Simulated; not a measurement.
Run report: AlZrH5ClO3F, geometry relaxation (part 1 of 2)

The run: geometry relaxation of AlZrH5ClO3F. Method and program: RKS PBE/def2-SVP.

The input holds or restrains some coordinates. It belongs to a series of runs on one base structure; here: pulled along the bonds that form and break, towards end B.

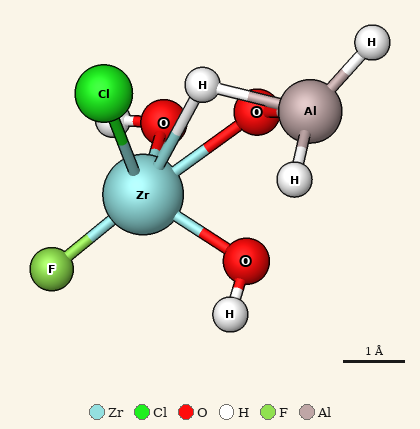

**Figure 1.** The starting structure (ball-and-stick view, seen at a tilt). Sticks mark near contacts. Bond lengths as drawn: Al–H 1.56 to 1.91 Å, Al–O 1.78 Å, Cl–Zr 2.87 Å, F–Zr 1.98 Å, H–O 1.01 Å, H–Zr 2.55 Å and O–Zr 2.07 to 2.37 Å.

The input:
```yaml
crystal:
  periodic: [false, false, false]
  atoms:
    - { symbol: Zr, position_ang: [0.0, 0.0, 0.0] }
    - { symbol: Cl, position_ang: [0.0, 0.0, 2.87] }
    - { symbol: O, position_ang: [1.952, 0.0, -0.6893] }
    - { symbol: H, position_ang: [2.2684, -0.9521, -0.806] }
    - { symbol: O, position_ang: [-0.975, 1.6891, -0.6893] }
    - { symbol: H, position_ang: [-1.9328, 1.4584, -0.9117] }
    - { symbol: F, position_ang: [-0.9326, -1.6157, -0.6593] }
    - { symbol: O, position_ang: [1.2429, 1.8744, 0.7473] }
    - { symbol: Al, position_ang: [2.6974, 1.793, 1.7702] }
    - { symbol: H, position_ang: [3.4151, 0.4269, 1.9983] }
    - { symbol: H, position_ang: [3.2545, 3.0879, 2.4385] }
    - { symbol: H, position_ang: [0.8691, 1.3107, 2.002] }
basis:
  gaussian: { orbitals: def2-SVP }
hamiltonian:
  xc: pbe
relax:
  f_tol: 0.15
  max_steps: 25
  restrain:
    - { distance: [0, 7], at: 2.07, k: 30.0 }
    - { distance: [11, 1], at: 1.37, k: 30.0 }
    - { distance: [0, 1], at: 3.72, k: 30.0 }
    - { distance: [11, 7], at: 2.21, k: 30.0 }
```

Hardware: 4 threads of Arm Neoverse V1, 24 GiB of memory available, shared host.

Launched with:
```bash
dft run input.yaml --threads 4 --pin off --max-ram 5120MiB --backend cpu --events-out ev --progress --plain --runs-dir out
```

What the program printed:
```
The last accepted step is kept in [file] (removed where the run ends without a failure and the disk answers)
Engine: dft, aarch64-unknown-linux-gnu
Functional definition: PBE
  parameter kappa = 0.804
  parameter beta = 0.06672455060314922
  exchange = pbe_x(kappa = kappa, mu = beta*pi^2/3)
  correlation = pbe_c(beta = beta)
1533 factors; their error is unknown
mean field evaluation 1: about -29292.5089 eV, gradient 1.1e2 eV
mean field evaluation 2: about -28737.4196 eV, gradient 4.1e2 eV
mean field evaluation 4: about -29310.0040 eV, gradient 5.5e1 eV
mean field evaluation 8: about -29315.4150 eV, gradient 1.6e0 eV
mean field evaluation 16: about -29315.3628 eV, gradient 5.1e-3 eV
mean field -29315.36278591 eV, -1077.3197117156 hartree, gradient 6.7e-5 eV, S^2 0.000000; 0 other end points of the search recorded, 0 dependent functions left out
the calculation of the forces begins
reference -29315.36287266 eV, -1077.3197149036 hartree; 40, 40 occupied and 108, 108 virtual orbitals, 1533 factors
relax step   1: F+E_penalty+E_count = -29315.36278591 eV  Δ(F+E_penalty+E_count) = +0.000e0 eV  max|allowed force component| = 3.699e0 eV/Å  E_restraint = 24.14699837 eV  max|allowed force component, restraints' pulls added| = 2.476e1 eV/Å  Δτ_max = 0.0000 Å  (33 SCF iters, accepted)
  distance Zr 0 - O 7 = 2.3699 Å
  distance H 11 - Cl 1 = 1.7963 Å
  distance Zr 0 - Cl 1 = 2.8700 Å
  distance H 11 - O 7 = 1.4254 Å
these checks for a lower state are left out or cut short: starts, cluster_reference, orbital_swaps, neighbouring_geometries, increment
1533 factors; their error is unknown
mean field -29315.06306196 eV, -1077.3086970638 hartree, gradient 1.6e-5 eV, S^2 0.000000; 0 other end points of the search recorded, 0 dependent functions left out
[... from here on the field's lines of each further geometry are left out, up to the last ...]
relax step   2: F+E_penalty+E_count = -29315.06306196 eV  Δ(F+E_penalty+E_count) = +2.997e-1 eV  max|allowed force component| = 3.208e0 eV/Å  E_restraint = 10.17374211 eV  max|allowed force component, restraints' pulls added| = 1.711e1 eV/Å  Δτ_max = 0.1949 Å  (40 SCF iters, accepted)
relax step   3: F+E_penalty+E_count = -29314.89930400 eV  Δ(F+E_penalty+E_count) = +1.638e-1 eV  max|allowed force component| = 3.073e0 eV/Å  E_restraint = 2.85520692 eV  max|allowed force component, restraints' pulls added| = 8.109e0 eV/Å  Δτ_max = 0.1948 Å  (38 SCF iters, accepted)
relax step   4: F+E_penalty+E_count = -29315.36351079 eV  Δ(F+E_penalty+E_count) = -4.642e-1 eV  max|allowed force component| = 2.555e0 eV/Å  E_restraint = 0.20733873 eV  max|allowed force component, restraints' pulls added| = 2.545e0 eV/Å  Δτ_max = 0.1944 Å  (38 SCF iters, accepted)
relax step   5: F+E_penalty+E_count = -29316.29174830 eV  Δ(F+E_penalty+E_count) = -9.282e-1 eV  max|allowed force component| = 1.394e0 eV/Å  E_restraint = 0.02495061 eV  max|allowed force component, restraints' pulls added| = 9.337e-1 eV/Å  Δτ_max = 0.1946 Å  (35 SCF iters, accepted)
relax step   6: F+E_penalty+E_count = -29316.78174814 eV  Δ(F+E_penalty+E_count) = -4.900e-1 eV  max|allowed force component| = 1.057e0 eV/Å  E_restraint = 0.02161774 eV  max|allowed force component, restraints' pulls added| = 8.217e-1 eV/Å  Δτ_max = 0.1950 Å  (36 SCF iters, accepted)
relax step   7: F+E_penalty+E_count = -29317.09719897 eV  Δ(F+E_penalty+E_count) = -3.155e-1 eV  max|allowed force component| = 1.059e0 eV/Å  E_restraint = 0.01649413 eV  max|allowed force component, restraints' pulls added| = 7.913e-1 eV/Å  Δτ_max = 0.1928 Å  (37 SCF iters, accepted)
relax step   8: F+E_penalty+E_count = -29317.34364644 eV  Δ(F+E_penalty+E_count) = -2.464e-1 eV  max|allowed force component| = 1.008e0 eV/Å  E_restraint = 0.02052775 eV  max|allowed force component, restraints' pulls added| = 5.719e-1 eV/Å  Δτ_max = 0.1999 Å  (36 SCF iters, accepted)
relax step   9: F+E_penalty+E_count = -29317.48676466 eV  Δ(F+E_penalty+E_count) = -1.431e-1 eV  max|allowed force component| = 9.252e-1 eV/Å  E_restraint = 0.02510590 eV  max|allowed force component, restraints' pulls added| = 5.517e-1 eV/Å  Δτ_max = 0.1949 Å  (35 SCF iters, accepted)
relax step  10: F+E_penalty+E_count = -29317.57667787 eV  Δ(F+E_penalty+E_count) = -8.991e-2 eV  max|allowed force component| = 8.826e-1 eV/Å  E_restraint = 0.02960875 eV  max|allowed force component, restraints' pulls added| = 1.759e-1 eV/Å  Δτ_max = 0.1999 Å  (37 SCF iters, accepted)
relax step  11: F+E_penalty+E_count = -29317.62692972 eV  Δ(F+E_penalty+E_count) = -5.025e-2 eV  max|allowed force component| = 8.724e-1 eV/Å  E_restraint = 0.03172697 eV  max|allowed force component, restraints' pulls added| = 2.287e-1 eV/Å  Δτ_max = 0.2000 Å  (31 SCF iters, accepted)
relax step  12: F+E_penalty+E_count = -29317.63251959 eV  Δ(F+E_penalty+E_count) = -5.590e-3 eV  max|allowed force component| = 1.077e0 eV/Å  E_restraint = 0.02356322 eV  max|allowed force component, restraints' pulls added| = 7.247e-1 eV/Å  Δτ_max = 0.1943 Å  (31 SCF iters, accepted)
relax step  13: F+E_penalty+E_count = -29317.66833058 eV  Δ(F+E_penalty+E_count) = -3.581e-2 eV  max|allowed force component| = 1.151e0 eV/Å  E_restraint = 0.01965077 eV  max|allowed force component, restraints' pulls added| = 1.016e0 eV/Å  Δτ_max = 0.1923 Å  (31 SCF iters, accepted)
relax step  14: F+E_penalty+E_count = -29317.74063774 eV  Δ(F+E_penalty+E_count) = -7.231e-2 eV  max|allowed force component| = 8.265e-1 eV/Å  E_restraint = 0.02222109 eV  max|allowed force component, restraints' pulls added| = 3.447e-1 eV/Å  Δτ_max = 0.2000 Å  (30 SCF iters, accepted)
relax step  15: F+E_penalty+E_count = -29317.78542373 eV  Δ(F+E_penalty+E_count) = -4.479e-2 eV  max|allowed force component| = 6.884e-1 eV/Å  E_restraint = 0.02373848 eV  max|allowed force component, restraints' pulls added| = 1.833e-1 eV/Å  Δτ_max = 0.1999 Å  (31 SCF iters, accepted)
relax step  16: F+E_penalty+E_count = -29317.81996935 eV  Δ(F+E_penalty+E_count) = -3.455e-2 eV  max|allowed force component| = 6.674e-1 eV/Å  E_restraint = 0.02441590 eV  max|allowed force component, restraints' pulls added| = 1.303e-1 eV/Å  Δτ_max = 0.2000 Å  (29 SCF iters, accepted)
relax step  17: F+E_penalty+E_count = -29317.81478952 eV  Δ(F+E_penalty+E_count) = +5.180e-3 eV  max|allowed force component| = 1.136e0 eV/Å  E_restraint = 0.01635957 eV  max|allowed force component, restraints' pulls added| = 1.074e0 eV/Å  Δτ_max = 0.1921 Å  (31 SCF iters, accepted)
relax step  18: F+E_penalty+E_count = -29317.86043409 eV  Δ(F+E_penalty+E_count) = -4.564e-2 eV  max|allowed force component| = 7.796e-1 eV/Å  E_restraint = 0.02747208 eV  max|allowed force component, restraints' pulls added| = 1.533e-1 eV/Å  Δτ_max = 0.1899 Å  (35 SCF iters, accepted)
relax step  19: F+E_penalty+E_count = -29317.86591624 eV  Δ(F+E_penalty+E_count) = -5.482e-3 eV  max|allowed force component| = 7.692e-1 eV/Å  E_restraint = 0.03043392 eV  max|allowed force component, restraints' pulls added| = 3.250e-1 eV/Å  Δτ_max = 0.1254 Å  (31 SCF iters, accepted)
relax step  20: F+E_penalty+E_count = -29317.69696720 eV  Δ(F+E_penalty+E_count) = +1.689e-1 eV  max|allowed force component| = 3.148e0 eV/Å  E_restraint = 0.02622484 eV  max|allowed force component, restraints' pulls added| = 3.148e0 eV/Å  Δτ_max = 0.1903 Å  (35 SCF iters, rejected (line search))
the calculation of the forces begins
reference -29317.87204963 eV, -1077.4119254563 hartree; 40, 40 occupied and 108, 108 virtual orbitals, 1533 factors
relax step  21: F+E_penalty+E_count = -29317.87196377 eV  Δ(F+E_penalty+E_count) = -6.048e-3 eV  max|allowed force component| = 8.114e-1 eV/Å  E_restraint = 0.02636611 eV  max|allowed force component, restraints' pulls added| = 4.492e-2 eV/Å  Δτ_max = 0.0949 Å  (30 SCF iters, accepted)
  distance Zr 0 - O 7 = 2.0401 Å
  distance H 11 - Cl 1 = 1.3417 Å
  distance Zr 0 - Cl 1 = 3.7203 Å
  distance H 11 - O 7 = 2.2020 Å
1533 factors; their error is unknown
mean field evaluation 192: about -29317.8720 eV, gradient 2.2e-4 eV
```

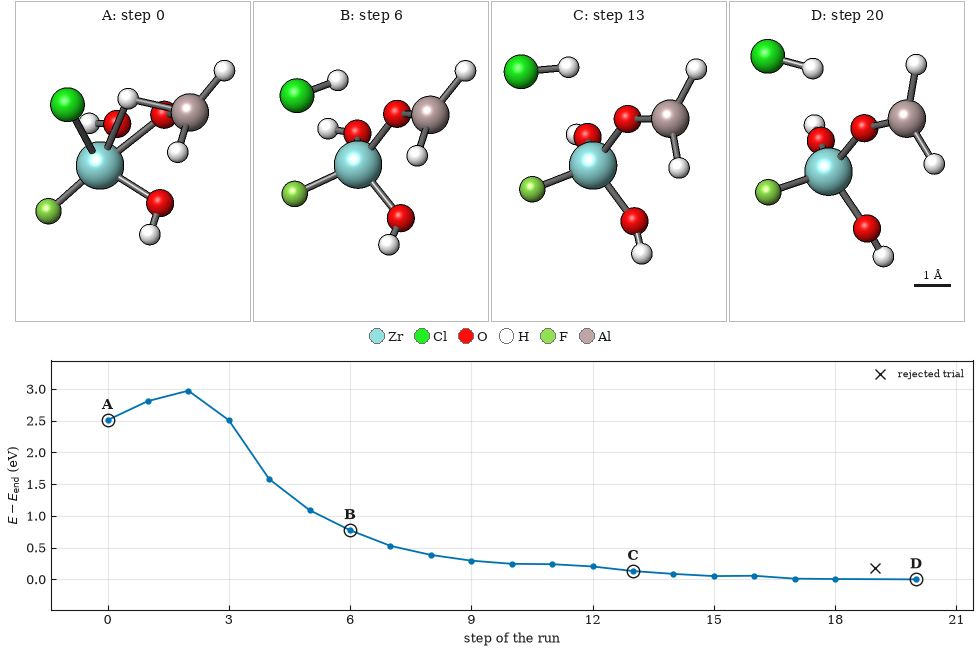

**Figure 2.** Frames of the restrained relaxation (ball-and-stick view, seen at a tilt) above the curves, on which the letters mark them (the first geometry is step 0 here and step 1 in the log).

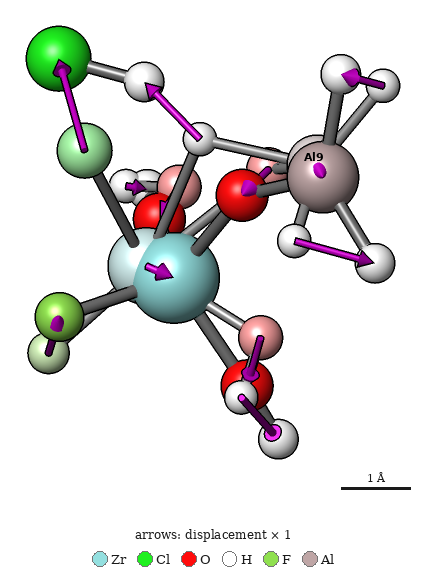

**Figure 3.** Start (faint) and end (solid) with the displacements as pink arrows, at true length (ball-and-stick view, seen at a tilt). The two geometries are laid on each other by the best rigid fit. Over 20 geometry steps the energy falls by 2.509 eV. Largest force component: 3.7 eV/Å at the start, 0.81 eV/Å at the end. The line search rejected the trial step at point 19 (counted from 0) and went back. Cl2 moves most after the best rigid fit: 1.81 Å. Largest moves by element: Cl 1.81 Å, H 1.63 Å, F 1.52 Å, O 1.00 Å, Al 0.48 Å, Zr 0.47 Å. Among the contacts that change: Al9–H12 1.905 → 3.281 Å, Zr1–Cl2 2.870 → 3.720 Å, Zr1–H12 2.546 → 3.120 Å, Cl2–H12 1.796 → 1.342 Å. New bonds form: Cl2–H12 (1.80 → 1.34 Å). Bonds break: Zr1–Cl2 (2.87 → 3.72 Å). Among the angles that change: Zr1–O5–H6 109.5° → 175.8°, F7–Zr1–O8 176.5° → 110.7°, Zr1–O3–H4 109.5° → 165.5°. (Atoms are counted from 1 in the order of the input.)

Time and hardware: the PBE/def2-SVP relaxation behind this (12 atoms in its input) needed 57 s of wall time on 4 threads of Arm Neoverse V1. The machine was shared, so the time is rough. The program was a development build.
